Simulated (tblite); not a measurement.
## C₃H₁₂FNSi₂: geometry relaxation (part 1 of 4)

C₃H₁₂FNSi₂, computed with GFN2-xTB geometry optimisation, gas phase (tblite 0.8.0).

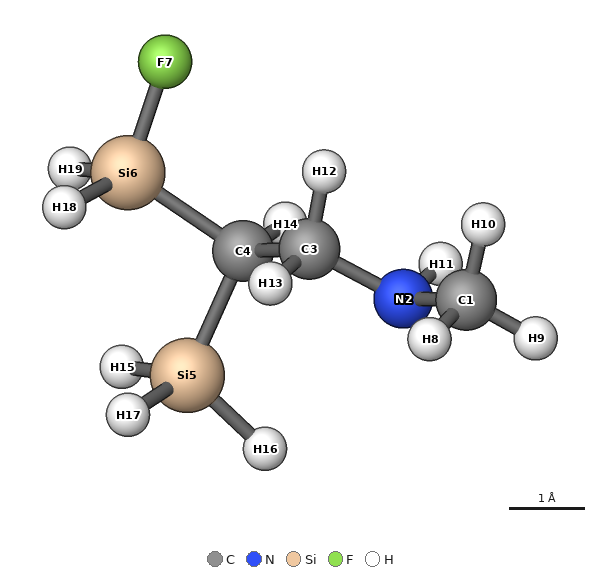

The structure as given in the input (ball-and-stick view, seen at a tilt; atoms are numbered from 1 in the order of the input).

## Input
```
{"job": {"kind": "relax", "xc": "GFN2-xTB", "basis": "xTB"}, "charge": 0, "multiplicity": 1}
C      2.858800    -0.576400     0.382300
N      1.546400    -0.665600    -0.282800
C      0.628300     0.328100     0.255400
C     -0.756400     0.194700    -0.424100
Si    -1.767000    -1.308700     0.093200
Si    -1.936900     1.590700     0.026600
F     -1.199700     2.962100    -0.392500
H      2.770400    -0.750400     1.463600
H      3.527000    -1.337500    -0.025100
H      3.306300     0.405200     0.224100
H      1.676300    -0.530000    -1.277500
H      1.024700     1.328200     0.054700
H      0.530500     0.228100     1.352600
H     -0.631700     0.191000    -1.508500
H     -3.096900    -1.293100    -0.580400
H     -1.105900    -2.568500    -0.312500
H     -1.979100    -1.336100     1.559400
H     -2.195100     1.636800     1.490400
H     -3.209800     1.510800    -0.718200
```

The first line tells a small driver script what to run in tblite; the rest is the geometry in Å.

Command:
```bash
OMP_NUM_THREADS=1 python <driver script> task.json out
```

## Log
```
step      E/eV     max force
  0    -644.81154    1.334
  1    -644.87524    0.620
  2    -644.90928    0.381
  3    -644.92685    0.449
  4    -644.94072    0.354
  5    -644.95185    0.290
  6    -644.96456    0.315
  7    -644.97683    0.257
  8    -644.98613    0.210
  9    -644.99185    0.175
 10    -644.99602    0.156
 11    -645.00057    0.181
 12    -645.00677    0.198
 13    -645.01380    0.197
 14    -645.01994    0.169
 15    -645.02489    0.176
 16    -645.02998    0.169
 17    -645.03522    0.149
 18    -645.03957    0.153
 19    -645.04282    0.132
 20    -645.04579    0.123
 21    -645.04929    0.171
 22    -645.05339    0.169
 23    -645.05719    0.165
 24    -645.05978    0.108
 25    -645.06157    0.118
 26    -645.06306    0.109
 27    -645.06440    0.093
 28    -645.06564    0.079
 29    -645.06662    0.070
 30    -645.06723    0.049
 31    -645.06756    0.046
 32    -645.06778    0.040
 33    -645.06798    0.037
 34    -645.06819    0.039
 35    -645.06840    0.042
 36    -645.06862    0.051
 37    -645.06887    0.050
 38    -645.06920    0.058
 39    -645.06961    0.059
 40    -645.07004    0.056
 41    -645.07051    0.064
 42    -645.07113    0.074
 43    -645.07205    0.114
 44    -645.07327    0.130
 45    -645.07434    0.086
 46    -645.07496    0.080
 47    -645.07548    0.084
 48    -645.07618    0.085
 49    -645.07714    0.115
 50    -645.07827    0.101
 51    -645.07922    0.063
 52    -645.07991    0.053
 53    -645.08046    0.058
 54    -645.08100    0.064
 55    -645.08157    0.049
 56    -645.08208    0.044
 57    -645.08244    0.040
 58    -645.08272    0.036
 59    -645.08298    0.040
 60    -645.08327    0.042
 61    -645.08369    0.055
 62    -645.08428    0.059
 63    -645.08471    0.051
 64    -645.08524    0.046
 65    -645.08585    0.045
 66    -645.08658    0.055
 67    -645.08737    0.060
 68    -645.08822    0.073
 69    -645.08917    0.084
 70    -645.09020    0.090
 71    -645.09160    0.113
 72    -645.09347    0.117
 73    -645.09538    0.123
 74    -645.09715    0.113
 75    -645.09980    0.095
 76    -645.10193    0.127
 77    -645.10217    0.191
 78    -645.10508    0.092
 79    -645.10642    0.071
 80    -645.10839    0.092
 81    -645.10935    0.076
 82    -645.10993    0.056
 83    -645.11030    0.049
 84    -645.11073    0.043
 85    -645.11136    0.065
 86    -645.11187    0.044
 87    -645.11228    0.044
 88    -645.11254    0.036
 89    -645.11274    0.030
 90    -645.11297    0.034
 91    -645.11332    0.038
 92    -645.11363    0.038
 93    -645.11400    0.036
 94    -645.11431    0.035
 95    -645.11461    0.045
 96    -645.11497    0.053
 97    -645.11540    0.042
 98    -645.11578    0.035
 99    -645.11603    0.032
100    -645.11626    0.034
101    -645.11660    0.036
102    -645.11712    0.040
103    -645.11768    0.049
104    -645.11806    0.042
105    -645.11827    0.035
106    -645.11844    0.037
107    -645.11868    0.047
108    -645.11902    0.047
109    -645.11936    0.036
110    -645.11958    0.029
111    -645.11969    0.027
112    -645.11979    0.025
113    -645.11991    0.023
114    -645.12002    0.016
115    -645.12011    0.016
116    -645.12018    0.015
117    -645.12024    0.017
118    -645.12032    0.019
119    -645.12041    0.018
120    -645.12048    0.016
121    -645.12053    0.012
122    -645.12056    0.012
123    -645.12061    0.015
124    -645.12066    0.017
125    -645.12072    0.018
126    -645.12078    0.016
127    -645.12082    0.015
128    -645.12084    0.012
129    -645.12086    0.010
130    -645.12088    0.010
131    -645.12090    0.012
132    -645.12093    0.012
133    -645.12096    0.012
134    -645.12098    0.010
```

## Trajectory as extended XYZ (Å, eV, eV/Å), 43 of the 135 frames kept, from step=0 to step=134
```
19
Properties=species:S:1:pos:R:3:forces:R:3 step=0 energy=-644.81154
C     2.8588   -0.5764    0.3823   -0.4010  -0.2680  -0.2700
N     1.5464   -0.6656   -0.2828    0.4520  -0.3230   1.2130
C     0.6283    0.3281    0.2554   -0.5560  -0.1310  -0.5930
C    -0.7564    0.1947   -0.4241    0.0970   0.2510   0.4120
Si   -1.7670   -1.3087    0.0932   -0.0780  -1.2150   0.0160
Si   -1.9369    1.5907    0.0266   -0.3970   0.2110   0.3760
F    -1.1997    2.9621   -0.3925   -0.1050   0.1700   0.0460
H     2.7704   -0.7504    1.4636   -0.2050   0.0420  -0.3600
H     3.5270   -1.3375   -0.0251   -0.1220   0.0490  -0.0290
H     3.3063    0.4052    0.2241    0.2210   0.2290   0.0790
H     1.6763   -0.5300   -1.2775   -0.0720   0.0920  -0.0720
H     1.0247    1.3282    0.0547    0.0090   0.4360   0.0810
H     0.5305    0.2281    1.3526    0.1120  -0.2220  -0.4820
H    -0.6317    0.1910   -1.5085    0.1630  -0.0520   0.0030
H    -3.0969   -1.2931   -0.5804    0.3550   0.0600   0.1910
H    -1.1059   -2.5685   -0.3125   -0.0870   0.2650   0.0970
H    -1.9791   -1.3361    1.5594    0.0440   0.0730  -0.3100
H    -2.1951    1.6368    1.4904    0.1540   0.1580  -0.5340
H    -3.2098    1.5108   -0.7182    0.4140   0.1770   0.1340
19
Properties=species:S:1:pos:R:3:forces:R:3 step=3 energy=-644.92685
C     2.8525   -0.5772    0.3749    0.0560   0.1090   0.0150
N     1.5510   -0.6788   -0.2530   -0.2020   0.0710  -0.0870
C     0.6145    0.3284    0.2350    0.0460   0.0720   0.0370
C    -0.7669    0.1962   -0.4100   -0.1420  -0.1560  -0.0230
Si   -1.7659   -1.3574    0.0933    0.1480   0.1440  -0.0220
Si   -1.9476    1.6030    0.0400    0.2050   0.0150  -0.1400
F    -1.2092    2.9721   -0.3880   -0.0990   0.1480   0.0540
H     2.7575   -0.7490    1.4463   -0.0930  -0.0110   0.0260
H     3.5194   -1.3369   -0.0293   -0.0630  -0.0120  -0.0780
H     3.3169    0.4117    0.2300    0.0420  -0.0110   0.0330
H     1.6693   -0.5326   -1.2570   -0.0720  -0.1430   0.1250
H     1.0209    1.3459    0.0589   -0.1160  -0.0170  -0.0220
H     0.5349    0.2148    1.3227   -0.0230  -0.0970  -0.0580
H    -0.6244    0.1884   -1.5000   -0.0410  -0.0260   0.1470
H    -3.0773   -1.2905   -0.5697    0.0610  -0.0160   0.0330
H    -1.1029   -2.5681   -0.3112    0.2310  -0.3720  -0.0970
H    -1.9769   -1.3332    1.5431    0.0060  -0.0220  -0.0120
H    -2.1871    1.6493    1.4678    0.0250   0.1820   0.1360
H    -3.1884    1.5231   -0.7131    0.0300   0.1430  -0.0670
19
Properties=species:S:1:pos:R:3:forces:R:3 step=6 energy=-644.96456
C     2.8496   -0.5684    0.3729   -0.1330  -0.0800   0.0280
N     1.5359   -0.6763   -0.2421    0.1460   0.0680  -0.0070
C     0.6061    0.3348    0.2289   -0.0650  -0.0680   0.1110
C    -0.7810    0.1832   -0.4025    0.2050   0.1180   0.0160
Si   -1.7419   -1.3811    0.0886    0.1110  -0.2020  -0.0260
Si   -1.9322    1.6129    0.0357   -0.0650   0.0520   0.0870
F    -1.2264    3.0012   -0.3787    0.0090   0.1060   0.0110
H     2.7389   -0.7494    1.4405    0.0340  -0.0010   0.0770
H     3.5044   -1.3360   -0.0418   -0.0800   0.0490  -0.0070
H     3.3276    0.4147    0.2370   -0.0630  -0.0190  -0.0180
H     1.6544   -0.5544   -1.2395   -0.0620  -0.1010  -0.2920
H     1.0019    1.3551    0.0569   -0.0850  -0.0190  -0.0410
H     0.5329    0.1955    1.3054   -0.0700   0.0530   0.2770
H    -0.6272    0.1818   -1.4821   -0.0730  -0.0460  -0.1720
H    -3.0575   -1.2923   -0.5599    0.0360  -0.0720  -0.0280
H    -1.0729   -2.6108   -0.3208    0.0420   0.0070   0.0200
H    -1.9740   -1.3356    1.5333    0.0480  -0.0750   0.0370
H    -2.1773    1.6830    1.4693    0.0590   0.1290   0.0010
H    -3.1713    1.5513   -0.7204    0.0070   0.1020  -0.0750
19
Properties=species:S:1:pos:R:3:forces:R:3 step=10 energy=-644.99602
C     2.8352   -0.5673    0.3754    0.0150  -0.0050  -0.0300
N     1.5316   -0.6665   -0.2451   -0.1100  -0.0660   0.0010
C     0.5975    0.3325    0.2415   -0.0360   0.0130  -0.0410
C    -0.7804    0.1824   -0.3989   -0.1210  -0.0220  -0.0240
Si   -1.7059   -1.4195    0.0829   -0.0170   0.1120   0.0190
Si   -1.9258    1.6326    0.0403    0.0050   0.0010  -0.0400
F    -1.2412    3.0396   -0.3668    0.0350  -0.0380   0.0120
H     2.7277   -0.7504    1.4458    0.0140  -0.0110  -0.0390
H     3.4802   -1.3310   -0.0526    0.0450  -0.0560   0.0300
H     3.3232    0.4120    0.2418   -0.0690   0.0070   0.0010
H     1.6284   -0.5895   -1.2561   -0.0450   0.0390   0.0850
H     0.9721    1.3582    0.0546    0.0330  -0.0160   0.0910
H     0.5206    0.1908    1.3271    0.0070   0.0820  -0.0790
H    -0.6403    0.1706   -1.4871    0.0000   0.0320   0.0480
H    -3.0279   -1.3112   -0.5562    0.0680  -0.1290  -0.0450
H    -1.0355   -2.6502   -0.3265    0.0340   0.0680   0.0300
H    -1.9589   -1.3554    1.5273    0.0980  -0.1210  -0.0070
H    -2.1576    1.7366    1.4727    0.0370   0.0610   0.0150
H    -3.1529    1.5949   -0.7393    0.0080   0.0480  -0.0280
19
Properties=species:S:1:pos:R:3:forces:R:3 step=13 energy=-645.01380
C     2.8238   -0.5734    0.3702   -0.0710  -0.0230  -0.0130
N     1.5136   -0.6758   -0.2448   -0.0820   0.0240   0.1210
C     0.5840    0.3302    0.2434   -0.0540   0.0750  -0.0170
C    -0.7986    0.1863   -0.4008    0.1210   0.0300   0.0530
Si   -1.6894   -1.4293    0.0844    0.0660   0.1100  -0.0240
Si   -1.9302    1.6490    0.0417    0.1060  -0.0590  -0.0720
F    -1.2384    3.0526   -0.3578    0.0980   0.0250  -0.0380
H     2.7274   -0.7538    1.4416   -0.0550  -0.0330  -0.0070
H     3.4738   -1.3380   -0.0501    0.0100   0.0000  -0.0270
H     3.2998    0.4107    0.2427   -0.0180   0.0160  -0.0680
H     1.6008   -0.6014   -1.2573   -0.0150   0.0390   0.1110
H     0.9623    1.3566    0.0730    0.0640  -0.0040  -0.0700
H     0.5118    0.2110    1.3326   -0.0400  -0.0830  -0.0970
H    -0.6497    0.1710   -1.4895   -0.0380   0.0540   0.1030
H    -2.9944   -1.3566   -0.5673   -0.1470  -0.0870  -0.0980
H    -1.0079   -2.6473   -0.3198    0.1310  -0.0440  -0.0330
H    -1.9239   -1.3990    1.5240    0.0380  -0.0600   0.1410
H    -2.1350    1.7833    1.4726   -0.0200   0.0030   0.0690
H    -3.1394    1.6330   -0.7579   -0.0960   0.0170  -0.0330
19
Properties=species:S:1:pos:R:3:forces:R:3 step=16 energy=-645.02998
C     2.8050   -0.5805    0.3652   -0.0100   0.0080   0.0560
N     1.4861   -0.6831   -0.2313    0.0530   0.0030   0.0070
C     0.5692    0.3377    0.2449    0.0990   0.0170   0.0690
C    -0.8062    0.1945   -0.3954   -0.0160   0.0450   0.0380
Si   -1.6672   -1.4344    0.0842   -0.0680  -0.1530   0.0200
Si   -1.9253    1.6644    0.0371   -0.0720   0.1160   0.0480
F    -1.2231    3.0685   -0.3540    0.0980  -0.0330  -0.0620
H     2.7181   -0.7616    1.4364   -0.0450  -0.0190   0.0430
H     3.4641   -1.3428   -0.0525   -0.1070   0.0650  -0.0510
H     3.2736    0.4092    0.2345   -0.0300  -0.0490  -0.0650
H     1.5696   -0.6102   -1.2422   -0.0160  -0.0080  -0.0040
H     0.9608    1.3575    0.0798    0.0770   0.0530  -0.1320
H     0.4960    0.2184    1.3282   -0.0690  -0.0690   0.1150
H    -0.6632    0.1786   -1.4806   -0.0020   0.0500  -0.0410
H    -2.9748   -1.4137   -0.5881    0.0100  -0.0350   0.0240
H    -0.9613   -2.6487   -0.3176    0.0880   0.0820  -0.0260
H    -1.8832   -1.4498    1.5347    0.0160   0.0090  -0.0190
H    -2.1143    1.8307    1.4757   -0.0360  -0.0670  -0.0930
H    -3.1336    1.6746   -0.7782    0.0270  -0.0150   0.0730
19
Properties=species:S:1:pos:R:3:forces:R:3 step=19 energy=-645.04282
C     2.7888   -0.5853    0.3684    0.0020   0.0140   0.0050
N     1.4690   -0.6873   -0.2187   -0.0420  -0.0070  -0.0330
C     0.5670    0.3468    0.2543   -0.0770  -0.0330   0.0000
C    -0.8122    0.2055   -0.3862   -0.1030  -0.0470  -0.0050
Si   -1.6585   -1.4481    0.0857    0.0260   0.0260  -0.0110
Si   -1.9259    1.6865    0.0357    0.0380   0.0080  -0.0160
F    -1.1940    3.0738   -0.3621    0.0610  -0.0370  -0.0570
H     2.7056   -0.7702    1.4393    0.0110   0.0240   0.0240
H     3.4448   -1.3397   -0.0615   -0.0510  -0.0370  -0.0360
H     3.2502    0.4029    0.2186    0.0170   0.0140   0.0380
H     1.5458   -0.6153   -1.2299   -0.0050  -0.0340  -0.0250
H     0.9728    1.3617    0.0672   -0.0120  -0.0690   0.0310
H     0.4762    0.2160    1.3375    0.0390   0.0850   0.0230
H    -0.6740    0.1933   -1.4751    0.0130   0.0270   0.0370
H    -2.9637   -1.4621   -0.6019    0.0890  -0.0040   0.0980
H    -0.9128   -2.6372   -0.3207    0.0680   0.0730  -0.0370
H    -1.8513   -1.4865    1.5431   -0.0210   0.0360  -0.1010
H    -2.1071    1.8534    1.4700   -0.0670  -0.0360   0.0000
H    -3.1305    1.7010   -0.7830    0.0150  -0.0010   0.0650
19
Properties=species:S:1:pos:R:3:forces:R:3 step=22 energy=-645.05339
C     2.7708   -0.5891    0.3704   -0.0660  -0.0230  -0.0580
N     1.4461   -0.6936   -0.2111   -0.0340  -0.0050   0.0560
C     0.5505    0.3478    0.2627   -0.0280  -0.0120  -0.0360
C    -0.8332    0.2103   -0.3781    0.1420   0.0450   0.0100
Si   -1.6411   -1.4605    0.0844    0.1410   0.0770  -0.0510
Si   -1.9213    1.7098    0.0343    0.0600  -0.0750   0.0010
F    -1.1567    3.0740   -0.3787    0.0370  -0.0360  -0.0360
H     2.6966   -0.7735    1.4441    0.0210   0.0260  -0.0670
H     3.4161   -1.3438   -0.0751   -0.0090  -0.0350   0.0280
H     3.2297    0.3992    0.2122    0.0150   0.0060   0.0570
H     1.5194   -0.6283   -1.2243   -0.0200  -0.0170   0.0390
H     0.9772    1.3532    0.0637   -0.1100  -0.0540   0.0510
H     0.4641    0.2315    1.3507    0.0410   0.0520  -0.0820
H    -0.6831    0.2103   -1.4656   -0.0220  -0.0170   0.0220
H    -2.9354   -1.5113   -0.5982   -0.0840   0.0010   0.0100
H    -0.8525   -2.6136   -0.3301    0.0920  -0.0020  -0.0640
H    -1.8233   -1.5174    1.5336   -0.0520   0.0400   0.0580
H    -2.1099    1.8739    1.4644   -0.0570   0.0070   0.0650
H    -3.1237    1.7302   -0.7784   -0.0660   0.0220  -0.0040
19
Properties=species:S:1:pos:R:3:forces:R:3 step=26 energy=-645.06306
C     2.7524   -0.5937    0.3664    0.0470  -0.0160   0.0180
N     1.4252   -0.7011   -0.1997    0.0130   0.0010  -0.0120
C     0.5407    0.3484    0.2666    0.0350   0.0420   0.0090
C    -0.8352    0.2187   -0.3717   -0.0460  -0.0250  -0.0350
Si   -1.6128   -1.4645    0.0774   -0.0420  -0.0310   0.0240
Si   -1.9146    1.7201    0.0360   -0.0620  -0.0140   0.0240
F    -1.1197    3.0617   -0.3999   -0.0170  -0.0650   0.0180
H     2.6913   -0.7728    1.4396   -0.0010  -0.0280   0.0230
H     3.3895   -1.3521   -0.0826    0.0380  -0.0300   0.0200
H     3.2162    0.3946    0.2146   -0.0200  -0.0170  -0.0260
H     1.4950   -0.6425   -1.2129   -0.0420  -0.0290  -0.0070
H     0.9670    1.3462    0.0636    0.0190   0.1060  -0.0160
H     0.4605    0.2489    1.3534   -0.0050  -0.0120   0.0340
H    -0.6909    0.2223   -1.4581    0.0190  -0.0080  -0.0490
H    -2.9222   -1.5454   -0.5872    0.0370   0.0130   0.0210
H    -0.7883   -2.5904   -0.3513    0.0270   0.0350  -0.0310
H    -1.8127   -1.5285    1.5291    0.0000   0.0280  -0.0250
H    -2.1253    1.8858    1.4660   -0.0030   0.0290   0.0020
H    -3.1260    1.7537   -0.7686    0.0020   0.0190   0.0070
```

Timing: the GFN2-xTB geometry optimisation behind this (19 atoms in its input) took 1.8 s (wall time) on one thread of Arm Neoverse N1, with a peak memory of 0.18 GiB. The host was shared with other jobs.
